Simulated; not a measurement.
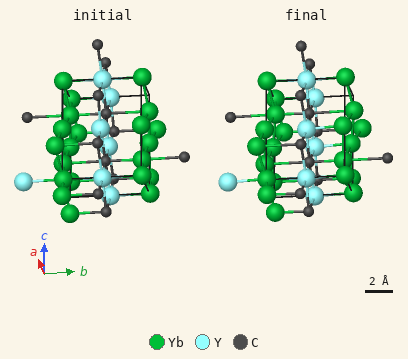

The structure of solid Yb2YC (a generated structure, set up in P1) (coarse preliminary run) before (left) and after (right) a relaxation, at one scale.

The picture is a ball-and-stick view of the cell of the calculation, seen from a free direction.

The calculation used an electronic-structure code, DFT PBE, scalar-relativistic, plane waves, PAW. (plane-wave cutoff 420 eV; k-point mesh 6 × 4 × 4; occupations gaussian; smearing width 0.2 eV; no spin polarisation; cell and atoms relaxed; force threshold 0.025 eV/Å; at most 60 steps)

What changed between the two?

Answer. The run was cut off at its time limit before the relaxation converged, so the last structure is only a point on the way. A Y atom moves most relative to the cell: 0.19 Å roughly along [−1 3 0]. By element the largest moves are Y 0.19 Å, Yb 0.19 Å, C 0.08 Å. The drawn cell changes as follows: a 4.005 → 3.970 Å (−0.9 %), b 5.982 → 5.939 Å (−0.7 %), c 7.899 → 7.873 Å (−0.3 %), α 89.0° → 88.7°, γ 92.9° → 93.8°; the volume changes by −2.0 %. Among the contacts that change: Y–Yb 3.105 → 2.786 Å, Y–Yb 2.892 → 3.169 Å, C–Yb 2.751 → 2.535 Å, C–Yb 2.791 → 2.588 Å. Among the angles between lasting bonds that change: Yb–C–Y 93.0° → 85.9°, Yb–C–Y 87.2° → 94.1°, Yb–Yb–Yb 168.9° → 162.4°. The space group stays P1 (No. 1). After 1 geometry step the energy has fallen by 0.471 eV per cell of the calculation. Largest force component: 1.1 eV/Å at the start, 1.6 eV/Å at the end. Pressure: −0.45 GPa at the start and 0.61 GPa at the end.

Limits of the set-up: 4f states are treated without a Hubbard U.

Run time: the PBE cell relaxation behind this (8 atoms in its input) was stopped at its time limit after 5.9 min of wall time on one thread of Arm Neoverse V1, with a peak memory of 0.76 GiB. Command: `dft run input.yaml --threads 1 --pin off --max-ram 2048MiB --backend cpu --events-out ev --progress --plain --runs-dir out`. The host was shared, and the program was a development build.
